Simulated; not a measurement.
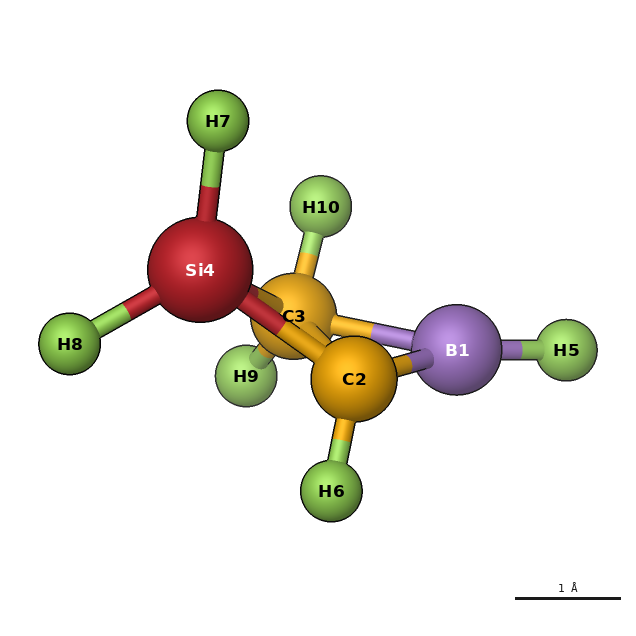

Orthographic view with a scale bar. State: charge +1, singlet. The computed structure is the end point of a PBE0-D4/def2-TZVP optimisation. No frequency run is at hand to confirm it as a minimum.

Write Cartesian coordinates in Å in the frame of the picture: x to the right, y up, z towards the viewer, origin at the mean of the atomic positions.

```xyz
10
C2H6BSi
B    1.44  -0.28  -0.37
C    0.46  -0.56   0.67
C   -0.12   0.04  -0.80
Si  -1.01   0.48   0.88
H    2.49  -0.29  -0.90
H    0.25  -1.63   0.77
H   -0.84   1.90   1.20
H   -2.25  -0.22   1.19
H   -0.57  -0.53  -1.61
H    0.14   1.09  -1.03
```

Run time: the PBE0-D4/def2-TZVP run behind this (10 atoms in its input) needed 48 s of wall time on 2 threads of Arm Neoverse N1. The host was shared with other jobs. The program was a development build.
